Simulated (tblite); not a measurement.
# SiH3SOF (SMILES O[SiH](F)S), step by step

Wanted: a single-point energy (GFN2-xTB), then a single-point energy (GFN2-xTB), then the energy (GFN2-xTB) of SiH3SOF. The setting varied is the electronic temperature. The job is set up through a Python script.

Program for the calculation: tblite 0.8.0.

7 further runs of the same task are left out: 7 set aside as unsound or not needed.

### 1 The system as given

SiH3SOF: 7 atoms, total charge 0, spin state singlet. SMILES: `O[SiH](F)S`. The shape is that of a PBE0-D4/def2-TZVP optimisation. This is one conformer, not always the lowest.

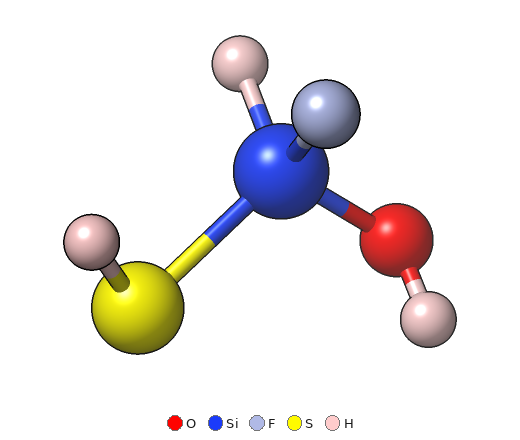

Viewed from a chosen angle; oxygen red, silicon blue, fluorine light blue, sulfur yellow, hydrogen pink.

### 2 The energy at GFN2-xTB (electronic temperature 50 K) (run 1)

molecule.xyz

```xyz
7

O     -1.252700     1.036700    -0.295600
Si    -0.023300     0.209800     0.369300
F      1.374200     0.953800     0.184300
S      0.135000    -1.677100    -0.592300
H     -1.313700     1.078400    -1.251900
H     -0.291300     0.148600     1.813800
H      1.433000    -1.818200    -0.273300
```

run.py

```python
# GFN2-xTB single point
import json
import numpy as np
from tblite.interface import Calculator
from tblite.interface import symbols_to_numbers

symbols = list(map(str, np.loadtxt("molecule.xyz", skiprows=2, usecols=0, dtype=str, ndmin=1)))
numbers = np.array(symbols_to_numbers(symbols))
positions = np.loadtxt("molecule.xyz", skiprows=2, usecols=(1, 2, 3), ndmin=2) / 0.5291772

tb = Calculator("GFN2-xTB", numbers, positions, charge=0, uhf=0)
tb.set("temperature", 50 * 3.166811563e-6)
res = tb.singlepoint()

print(f"E(total): {res.get('energy') * 27.211386:.8f} eV")
eps = np.atleast_2d(res.get("orbital-energies")) * 27.211386
occ = np.atleast_2d(res.get("orbital-occupations"))
filled = occ.sum(axis=0) if eps.shape[0] == 1 else occ[0]
homo = np.nonzero(filled > 0.5)[0].max()
print("  MO   occupation   energy/eV")
for i in range(max(0, homo - 4), min(eps.shape[1], homo + 5)):
    print(f"{i + 1:4d} {filled[i]:10.4f} {eps[0, i]:12.4f}")
mu = res.get("dipole") * 2.541746
print(f"|mu|: {np.linalg.norm(mu):.4f} D, components " + " ".join(f"{c:.4f}" for c in mu))
q = res.get("charges")
print("Charges:", " ".join(f"{s}{i + 1}={c:+.4f}" for i, (s, c) in enumerate(zip(symbols, q))))
out = {k: np.asarray(res.get(k)).tolist() for k in ("energy", "gradient", "charges", "dipole", "orbital-energies", "orbital-occupations")}
out.update(symbols=symbols, positions=(positions * 0.529177210903).tolist())
json.dump(out, open("results.json", "w"))
```

Run with:

```console
$ python run.py
```

Log:

```text
------------------------------------------------------------
  cycle        total energy    energy error   density error
------------------------------------------------------------
      1     -15.11531964717  -1.5185827E+01   3.6184825E-01
      2     -15.40383827887  -2.8851863E-01   1.3568028E-01
      3     -15.42318648681  -1.9348208E-02   9.9769803E-02
      4     -15.43669583847  -1.3509352E-02   2.9321697E-02
      5     -15.43557136272   1.1244757E-03   3.0783140E-02
      6     -15.43808133971  -2.5099770E-03   7.1425211E-03
      7     -15.43808585502  -4.5153100E-06   1.9169916E-03
      8     -15.43808081276   5.0422619E-06   1.4877809E-03
      9     -15.43808770212  -6.8893632E-06   3.9348165E-04
     10     -15.43808777871  -7.6593519E-08   8.5520938E-05
     11     -15.43808777917  -4.5944404E-10   2.6305637E-05
     12     -15.43808778144  -2.2639242E-09   1.0157905E-05
------------------------------------------------------------

 total:                                   0.009 sec
E(total): -420.09176572 eV
  MO   occupation   energy/eV
   9     2.0000     -13.6233
  10     2.0000     -13.4471
  11     2.0000     -13.2240
  12     2.0000     -11.7876
  13     2.0000     -10.7015
  14     0.0000      -5.4047
  15     0.0000      -4.6066
  16     0.0000      -4.2382
  17     0.0000      -3.6350
|mu|: 0.6961 D, components 0.1168 0.6855 -0.0301
Charges: O1=-0.4560 Si2=+0.6152 F3=-0.2607 S4=-0.3471 H5=+0.3263 H6=-0.0362 H7=+0.1583
```

Run time: 0.34 s. Hardware: 1 thread of Intel Xeon at 2.50GHz (Skylake/Cascade Lake), shared host.

### 3 A single-point energy at GFN2-xTB (run 2)

geom.xyz

```xyz
7

O     -1.252700     1.036700    -0.295600
Si    -0.023300     0.209800     0.369300
F      1.374200     0.953800     0.184300
S      0.135000    -1.677100    -0.592300
H     -1.313700     1.078400    -1.251900
H     -0.291300     0.148600     1.813800
H      1.433000    -1.818200    -0.273300
```

job.py

```python
"""GFN2-xTB single point"""
import json
import numpy as np
from tblite.interface import Calculator
from tblite.interface import symbols_to_numbers

symbols = list(map(str, np.loadtxt("geom.xyz", skiprows=2, usecols=0, dtype=str, ndmin=1)))
numbers = np.array(symbols_to_numbers(symbols))
positions = np.loadtxt("geom.xyz", skiprows=2, usecols=(1, 2, 3), ndmin=2) / 0.52917721

xtb = Calculator("GFN2-xTB", numbers, positions, charge=0, uhf=0)
xtb.set("temperature", 300 * 3.166811563e-6)  # kB T in hartree
sp = xtb.singlepoint()

print(f"total energy: {sp.get('energy'):.8f} Eh")
eps = np.atleast_2d(sp.get("orbital-energies")) * 27.211386
occ = np.atleast_2d(sp.get("orbital-occupations"))
filled = occ.sum(axis=0) if eps.shape[0] == 1 else occ[0]
homo = np.nonzero(filled > 0.5)[0].max()
print(f"HOMO {eps[0, homo]:.4f} eV")
if homo + 1 < eps.shape[1]:
    print(f"LUMO {eps[0, homo + 1]:.4f} eV, gap {eps[0, homo + 1] - eps[0, homo]:.4f} eV")
mu = sp.get("dipole") * 2.541746
print(f"Dipole moment: {np.linalg.norm(mu):.4f} D, components " + " ".join(f"{c:.4f}" for c in mu))
q = sp.get("charges")
print("Charges:", " ".join(f"{s}{i + 1}={c:+.4f}" for i, (s, c) in enumerate(zip(symbols, q))))
out = {k: np.asarray(sp.get(k)).tolist() for k in ("energy", "gradient", "charges", "dipole", "orbital-energies", "orbital-occupations")}
out.update(symbols=symbols, positions=(positions * 0.529177210903).tolist())
json.dump(out, open("results.json", "w"))
```

Run with:

```console
$ python job.py
```

Log:

```text
------------------------------------------------------------
  cycle        total energy    energy error   density error
------------------------------------------------------------
      1     -15.11531966363  -1.5185827E+01   3.6184825E-01
      2     -15.40383828484  -2.8851862E-01   1.3568028E-01
      3     -15.42318648967  -1.9348205E-02   9.9769802E-02
      4     -15.43669583927  -1.3509350E-02   2.9321695E-02
      5     -15.43557136397   1.1244753E-03   3.0783139E-02
      6     -15.43808134062  -2.5099766E-03   7.1425208E-03
      7     -15.43808585592  -4.5153089E-06   1.9169914E-03
      8     -15.43808081366   5.0422600E-06   1.4877807E-03
      9     -15.43808770303  -6.8893618E-06   3.9348162E-04
     10     -15.43808777962  -7.6593535E-08   8.5520932E-05
     11     -15.43808778008  -4.5944937E-10   2.6305634E-05
     12     -15.43808778234  -2.2638993E-09   1.0157904E-05
------------------------------------------------------------

 total:                                   0.009 sec
total energy: -15.43808778 Eh
HOMO -10.7015 eV
LUMO -5.4047 eV, gap 5.2968 eV
Dipole moment: 0.6961 D, components 0.1168 0.6855 -0.0301
Charges: O1=-0.4560 Si2=+0.6152 F3=-0.2607 S4=-0.3471 H5=+0.3263 H6=-0.0362 H7=+0.1583
```

It took 0.47 s on 1 thread of Intel Xeon at 2.50GHz (Skylake/Cascade Lake), shared host.

### 4 The energy at GFN2-xTB (electronic temperature 1000 K) (run 3)

input.xyz

```xyz
7

O     -1.252700     1.036700    -0.295600
Si    -0.023300     0.209800     0.369300
F      1.374200     0.953800     0.184300
S      0.135000    -1.677100    -0.592300
H     -1.313700     1.078400    -1.251900
H     -0.291300     0.148600     1.813800
H      1.433000    -1.818200    -0.273300
```

run.py

```python
import json
import numpy as np
from tblite.interface import Calculator
from tblite.interface import symbols_to_numbers

symbols = list(map(str, np.loadtxt("input.xyz", skiprows=2, usecols=0, dtype=str, ndmin=1)))
numbers = np.array(symbols_to_numbers(symbols))
positions = np.loadtxt("input.xyz", skiprows=2, usecols=(1, 2, 3), ndmin=2) / 0.52917721

calculator = Calculator("GFN2-xTB", numbers, positions, charge=0, uhf=0)
calculator.set("temperature", 1000 * 3.166811563e-6)  # kelvin to hartree
wfn = calculator.singlepoint()

print(f"total energy: {wfn.get('energy') * 2625.4996:.8f} kJ/mol")
eps = np.atleast_2d(wfn.get("orbital-energies")) * 27.211386
occ = np.atleast_2d(wfn.get("orbital-occupations"))
filled = occ.sum(axis=0) if eps.shape[0] == 1 else occ[0]
homo = np.nonzero(filled > 0.5)[0].max()
print(f"HOMO {eps[0, homo]:.4f} eV")
if homo + 1 < eps.shape[1]:
    print(f"LUMO {eps[0, homo + 1]:.4f} eV, gap {eps[0, homo + 1] - eps[0, homo]:.4f} eV")
mu = wfn.get("dipole") * 2.541746
print(f"Dipole moment: {np.linalg.norm(mu):.4f} D, components " + " ".join(f"{c:.4f}" for c in mu))
q = wfn.get("charges")
print("Charges:", " ".join(f"{s}{i + 1}={c:+.4f}" for i, (s, c) in enumerate(zip(symbols, q))))
out = {k: np.asarray(wfn.get(k)).tolist() for k in ("energy", "gradient", "charges", "dipole", "orbital-energies", "orbital-occupations")}
out.update(symbols=symbols, positions=(positions * 0.529177210903).tolist())
json.dump(out, open("results.json", "w"))
```

Run with:

```console
$ python run.py
```

Log:

```text
------------------------------------------------------------
  cycle        total energy    energy error   density error
------------------------------------------------------------
      1     -15.11531966363  -1.5185827E+01   3.6184825E-01
      2     -15.40383828484  -2.8851862E-01   1.3568028E-01
      3     -15.42318648967  -1.9348205E-02   9.9769802E-02
      4     -15.43669583927  -1.3509350E-02   2.9321695E-02
      5     -15.43557136397   1.1244753E-03   3.0783139E-02
      6     -15.43808134062  -2.5099766E-03   7.1425208E-03
      7     -15.43808585592  -4.5153089E-06   1.9169914E-03
      8     -15.43808081366   5.0422599E-06   1.4877807E-03
      9     -15.43808770303  -6.8893618E-06   3.9348162E-04
     10     -15.43808777962  -7.6593528E-08   8.5520932E-05
     11     -15.43808778008  -4.5945825E-10   2.6305634E-05
     12     -15.43808778234  -2.2639064E-09   1.0157904E-05
------------------------------------------------------------

 total:                                   0.009 sec
total energy: -40532.69329731 kJ/mol
HOMO -10.7015 eV
LUMO -5.4047 eV, gap 5.2968 eV
Dipole moment: 0.6961 D, components 0.1168 0.6855 -0.0301
Charges: O1=-0.4560 Si2=+0.6152 F3=-0.2607 S4=-0.3471 H5=+0.3263 H6=-0.0362 H7=+0.1583
```

It took 0.58 s on 1 thread of Intel Xeon at 2.50GHz (Skylake/Cascade Lake), shared host.

### 5 Outcome

| quantity | value |
| --- | --- |
| run 1, GFN2-xTB: total energy | -15.43809 Eh |
| run 1, GFN2-xTB: dipole moment | 0.70 D |
| run 1, GFN2-xTB: HOMO energy | -10.70 eV |
| run 1, GFN2-xTB: LUMO energy | -5.40 eV |
| run 1, GFN2-xTB: HOMO–LUMO gap | 5.30 eV |
| run 1, GFN2-xTB: largest force on an atom | 1.300 eV/Å |

The largest force (run 1, GFN2-xTB) is 1.30 eV/Å: the shape isn't a stationary point for this species at this level. The largest force (run 3, GFN2-xTB) is 1.30 eV/Å: the shape isn't a stationary point for this species at this level. The largest force (run 2, GFN2-xTB) is 1.30 eV/Å: the shape isn't a stationary point for this species at this level.
